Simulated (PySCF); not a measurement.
Geometry relaxation of CH₈GeN₂

The run: geometry relaxation of CH₈GeN₂, SMILES N[CH2][GeH2][NH2]. Method and program: PBE0-D3(BJ)/def2-SVP geometry optimisation, gas phase (PySCF 2.14.0).

It belongs to a series of runs on one base structure; here: H on Ge replaced by CH2NH2.

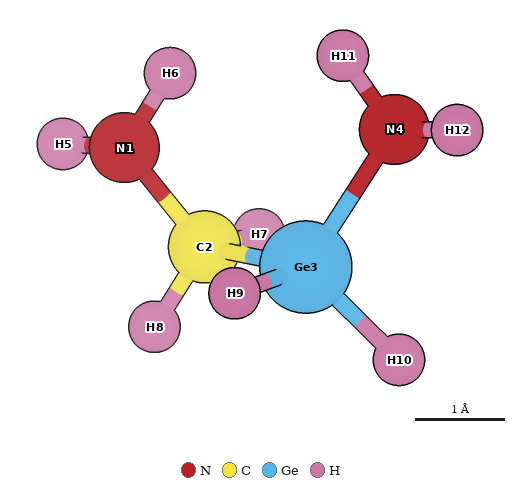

Fig. 1: The starting structure (ball-and-stick view, seen at a tilt; atoms are numbered from 1 in the order of the input). Sticks mark near contacts. Bond lengths as drawn: C–Ge 1.98 Å, C–H 1.08 to 1.10 Å, C–N 1.47 Å, Ge–H 1.49 to 1.50 Å, Ge–N 1.87 Å and H–N 0.98 to 1.03 Å.

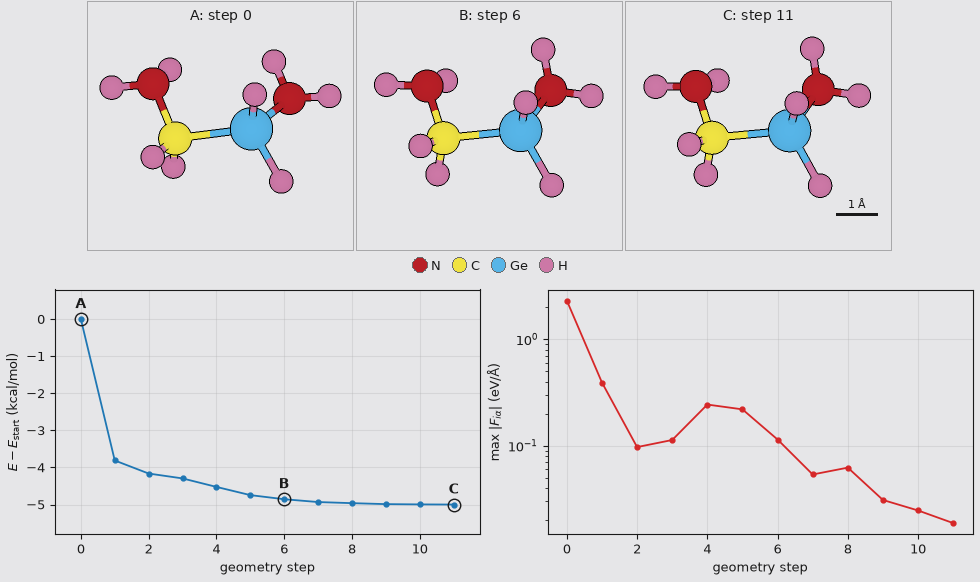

Fig. 2: Frames of the relaxation (ball-and-stick view, seen at an oblique angle) above the curves, on which the letters mark them (steps are counted from 0).

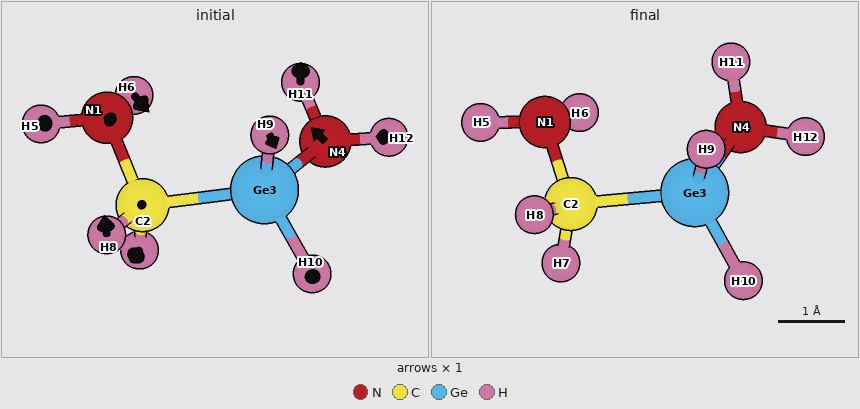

Fig. 3: Before (left) and after (right) the relaxation, at one scale (ball-and-stick view, seen at an oblique angle). The black arrows give the displacements, at true length. The energy falls by 5.00 kcal/mol in 11 geometry steps. The largest force component goes from 2.3 to 0.019 eV/Å. H11 moves most after the best rigid fit: 0.54 Å. By element the largest moves are H 0.54 Å, N 0.32 Å, C 0.11 Å, Ge 0.05 Å. Among the contacts that change: Ge3–H9 1.487 → 1.548 Å, Ge3–H10 1.501 → 1.543 Å, N4–H12 0.981 → 1.016 Å, N1–H6 0.991 → 1.019 Å. Among the angles that change: N4–Ge3–H10 102.6° → 106.5°, C2–N1–H5 108.1° → 111.4°, Ge3–N4–H12 116.8° → 113.9°. (Atoms are counted from 1 in the order of the input.)

The input that produced these results follows, with the program's output.

**Input**
```
{"job": {"xc": "PBE0", "basis": "def2-SVP", "d3": "d3bj", "grid": 1, "shake": 0.01, "kind": "geom"}, "charge": 0, "multiplicity": 1}
N     -1.347400    -0.739890     0.858330
C     -1.108420     0.492400     0.084780
Ge     0.510910     0.197070    -1.007060
N      1.929980    -0.063800     0.175830
H     -2.263640    -0.653740     1.323100
H     -0.656950    -0.814960     1.564910
H     -0.985390     1.393370     0.712450
H     -1.935060     0.674500    -0.583350
H      0.330860    -0.948170    -1.938590
H      0.948660     1.404720    -1.783690
H      1.786310    -0.868830     0.798190
H      2.829830    -0.100940    -0.213930
```

The first line tells a small driver script what to run in PySCF; the rest is the geometry in Å.

Run as:
```bash
OMP_NUM_THREADS=1 python <driver script> task.json out
```

**Log**
```
step   0  E = -2228.60603461  max force = 0.044935
step   1  E = -2228.61210839  max force = 0.007643
step   2  E = -2228.61266967  max force = 0.001891
step   3  E = -2228.61287944  max force = 0.002205
step   4  E = -2228.61324450  max force = 0.004746
step   5  E = -2228.61359735  max force = 0.004278
step   6  E = -2228.61377384  max force = 0.002229
step   7  E = -2228.61389525  max force = 0.001046
step   8  E = -2228.61394274  max force = 0.001214
step   9  E = -2228.61398447  max force = 0.000602
step  10  E = -2228.61399634  max force = 0.000480
step  11  E = -2228.61400306  max force = 0.000366
optimisation converged
```

**Trajectory as extended XYZ (Å, eV, eV/Å), 9 of the 12 frames kept, from step=0 to step=11**
```
12
Properties=species:S:1:pos:R:3:forces:R:3 step=0 energy=-60643.45909
N    -1.3474   -0.7399    0.8583   -1.4665   0.7247  -1.1624
C    -1.1084    0.4924    0.0848    0.9681  -0.7509   0.6429
Ge    0.5109    0.1971   -1.0071    0.4453   0.3659   1.3028
N     1.9300   -0.0638    0.1758   -2.3106  -0.2250   1.0582
H    -2.2636   -0.6537    1.3231    0.5594  -0.2211  -0.0577
H    -0.6570   -0.8150    1.5649    0.7881  -0.1132   1.0565
H    -0.9854    1.3934    0.7125    0.0540   0.1563  -0.0729
H    -1.9351    0.6745   -0.5834   -0.6220   0.0697  -0.5216
H     0.3309   -0.9482   -1.9386   -0.2955  -0.8767  -0.6863
H     0.9487    1.4047   -1.7837    0.0756   0.6920  -0.4562
H     1.7863   -0.8688    0.7982    0.2621   0.3179  -0.3604
H     2.8298   -0.1009   -0.2139    1.5420  -0.1396  -0.7429
12
Properties=species:S:1:pos:R:3:forces:R:3 step=1 energy=-60643.62437
N    -1.3670   -0.6602    0.8602    0.3473  -0.0648   0.2764
C    -1.0790    0.5003    0.0359   -0.2032   0.1804  -0.0595
Ge    0.5732    0.2052   -0.9723   -0.0999  -0.1647  -0.2975
N     1.8524   -0.1558    0.3163    0.3930   0.0084  -0.2772
H    -2.2744   -0.5729    1.3129   -0.0392   0.0226  -0.0139
H    -0.6846   -0.7117    1.6255   -0.2161   0.0070  -0.2531
H    -0.9727    1.4563    0.5920   -0.0137  -0.0025  -0.0416
H    -1.9020    0.6552   -0.6885    0.1394  -0.0686   0.0663
H     0.3805   -0.9751   -1.9930    0.0333   0.2812   0.2006
H     1.0134    1.4829   -1.7425   -0.0126  -0.1686   0.1464
H     1.7016   -1.0778    0.7197    0.0102  -0.0761   0.0542
H     2.8012   -0.1732   -0.0779   -0.3387   0.0455   0.1989
12
Properties=species:S:1:pos:R:3:forces:R:3 step=3 energy=-60643.64535
N    -1.3446   -0.6481    0.8748   -0.0526   0.0201  -0.0283
C    -1.0913    0.5053    0.0273    0.0439   0.0310   0.0290
Ge    0.5631    0.1987   -0.9729    0.0272   0.0239   0.0768
N     1.8449   -0.1888    0.3052   -0.1134  -0.0950   0.0255
H    -2.2573   -0.5775    1.3221    0.0093  -0.0069  -0.0069
H    -0.6660   -0.6678    1.6322    0.0567  -0.0008   0.0478
H    -1.0060    1.4750    0.5604   -0.0218   0.0122  -0.0212
H    -1.9052    0.6200   -0.7056   -0.0350  -0.0418  -0.0192
H     0.3660   -0.9368   -2.0012   -0.0335  -0.0491  -0.0596
H     1.0323    1.4730   -1.7007    0.0390   0.0394  -0.0092
H     1.7127   -1.1181    0.7029    0.0132   0.0242  -0.0151
H     2.7941   -0.1617   -0.0560    0.0669   0.0427  -0.0196
12
Properties=species:S:1:pos:R:3:forces:R:3 step=4 energy=-60643.65529
N    -1.3055   -0.6252    0.9000   -0.1427   0.0223  -0.1215
C    -1.1056    0.5083    0.0109    0.0976  -0.0607   0.0465
Ge    0.5581    0.2010   -0.9748    0.0695   0.1241   0.1337
N     1.8160   -0.2416    0.3033   -0.2441  -0.0909   0.1391
H    -2.2206   -0.5854    1.3457    0.0199   0.0006   0.0054
H    -0.6224   -0.5896    1.6497    0.1199   0.0020   0.1216
H    -1.0611    1.4986    0.5076   -0.0239   0.0311  -0.0225
H    -1.9183    0.5545   -0.7288   -0.0801  -0.0147  -0.0238
H     0.3515   -0.8947   -2.0353   -0.0407  -0.1145  -0.1216
H     1.0750    1.4858   -1.6490    0.0271   0.0462  -0.0434
H     1.7005   -1.1858    0.6667    0.0043   0.0105  -0.0354
H     2.7750   -0.1529   -0.0077    0.1932   0.0439  -0.0780
12
Properties=species:S:1:pos:R:3:forces:R:3 step=6 energy=-60643.66969
N    -1.2285   -0.5769    0.9468   -0.0948   0.0214  -0.0645
C    -1.1306    0.5040   -0.0215    0.0620  -0.0904   0.0480
Ge    0.5563    0.2192   -0.9808    0.0198   0.0734   0.0287
N     1.7472   -0.3371    0.3111   -0.0902  -0.0014   0.1146
H    -2.1330   -0.5768    1.4144    0.0159   0.0184   0.0166
H    -0.5215   -0.4503    1.6670    0.0615  -0.0088   0.0306
H    -1.1655    1.5288    0.4006   -0.0172   0.0249  -0.0143
H    -1.9498    0.4259   -0.7530   -0.0321   0.0058  -0.0081
H     0.3470   -0.8144   -2.1102   -0.0008  -0.0370  -0.0492
H     1.1484    1.5189   -1.5660   -0.0068   0.0045  -0.0252
H     1.6501   -1.3136    0.5763   -0.0020  -0.0139  -0.0325
H     2.7225   -0.1547    0.1037    0.0848   0.0032  -0.0447
12
Properties=species:S:1:pos:R:3:forces:R:3 step=7 energy=-60643.67299
N    -1.2252   -0.5727    0.9536    0.0075   0.0047   0.0199
C    -1.1330    0.4987   -0.0230   -0.0055  -0.0070   0.0091
Ge    0.5574    0.2252   -0.9818   -0.0318  -0.0234  -0.0506
N     1.7358   -0.3421    0.3201    0.0510   0.0538   0.0284
H    -2.1183   -0.5546    1.4417    0.0090   0.0125   0.0188
H    -0.4971   -0.4547    1.6577   -0.0175  -0.0086  -0.0395
H    -1.1723    1.5288    0.3886   -0.0040   0.0021  -0.0030
H    -1.9599    0.4141   -0.7474    0.0276  -0.0001  -0.0062
H     0.3576   -0.8097   -2.1208    0.0148   0.0322   0.0280
H     1.1471    1.5271   -1.5680   -0.0117  -0.0147   0.0112
H     1.6359   -1.3258    0.5567    0.0087  -0.0218  -0.0171
H     2.7147   -0.1612    0.1110   -0.0479  -0.0296   0.0011
12
Properties=species:S:1:pos:R:3:forces:R:3 step=8 energy=-60643.67429
N    -1.2215   -0.5682    0.9599    0.0203  -0.0039   0.0286
C    -1.1362    0.4952   -0.0248   -0.0253   0.0255   0.0047
Ge    0.5553    0.2269   -0.9817   -0.0279  -0.0377  -0.0592
N     1.7276   -0.3483    0.3245    0.0624   0.0416  -0.0004
H    -2.1053   -0.5383    1.4639    0.0023   0.0107   0.0151
H    -0.4794   -0.4516    1.6498   -0.0236  -0.0105  -0.0389
H    -1.1792    1.5290    0.3785   -0.0011  -0.0047  -0.0015
H    -1.9639    0.4033   -0.7476    0.0316  -0.0059  -0.0036
H     0.3640   -0.8029   -2.1272    0.0128   0.0340   0.0355
H     1.1444    1.5315   -1.5615   -0.0076  -0.0097   0.0158
H     1.6302   -1.3378    0.5386    0.0070  -0.0164  -0.0041
H     2.7067   -0.1658    0.1158   -0.0510  -0.0229   0.0079
12
Properties=species:S:1:pos:R:3:forces:R:3 step=10 energy=-60643.67574
N    -1.2211   -0.5608    0.9722   -0.0081  -0.0021  -0.0017
C    -1.1429    0.4917   -0.0240   -0.0021   0.0115   0.0032
Ge    0.5479    0.2248   -0.9823    0.0051  -0.0020   0.0028
N     1.7211   -0.3588    0.3234    0.0021  -0.0136  -0.0247
H    -2.0857   -0.5036    1.5065    0.0018   0.0032   0.0046
H    -0.4532   -0.4556    1.6339    0.0035  -0.0028   0.0000
H    -1.1872    1.5302    0.3667   -0.0005  -0.0027   0.0015
H    -1.9687    0.3895   -0.7470    0.0030  -0.0044  -0.0027
H     0.3676   -0.7939   -2.1348   -0.0033  -0.0023   0.0022
H     1.1341    1.5357   -1.5476    0.0004   0.0029   0.0031
H     1.6333   -1.3557    0.5097    0.0006   0.0068   0.0083
H     2.6976   -0.1705    0.1117   -0.0023   0.0054   0.0033
12
Properties=species:S:1:pos:R:3:forces:R:3 step=11 energy=-60643.67593
N    -1.2217   -0.5589    0.9764   -0.0119   0.0008  -0.0091
C    -1.1442    0.4921   -0.0215    0.0090  -0.0086   0.0019
Ge    0.5444    0.2229   -0.9838    0.0093   0.0106   0.0188
N     1.7222   -0.3624    0.3167   -0.0140  -0.0146  -0.0124
H    -2.0806   -0.4940    1.5189    0.0025   0.0008   0.0020
H    -0.4468   -0.4595    1.6306    0.0089   0.0013   0.0082
H    -1.1870    1.5311    0.3674   -0.0011   0.0018   0.0014
H    -1.9700    0.3882   -0.7441   -0.0059   0.0021  -0.0012
H     0.3607   -0.7932   -2.1367   -0.0056  -0.0090  -0.0080
H     1.1302    1.5354   -1.5456    0.0001   0.0020  -0.0039
H     1.6381   -1.3591    0.5046   -0.0001   0.0061   0.0026
H     2.6975   -0.1695    0.1053    0.0090   0.0067  -0.0002
```

**Key numbers**

```tsv
quantity	value
outcome	converged
total energy	−2228.614003 hartree
dipole moment	0.57 D
point group	C1
hardware	1 CPU thread, shared host
wall time	79 s
peak memory	0.46 GiB
```

Hardware: one thread of Arm Neoverse V1. The machine was shared with other jobs.
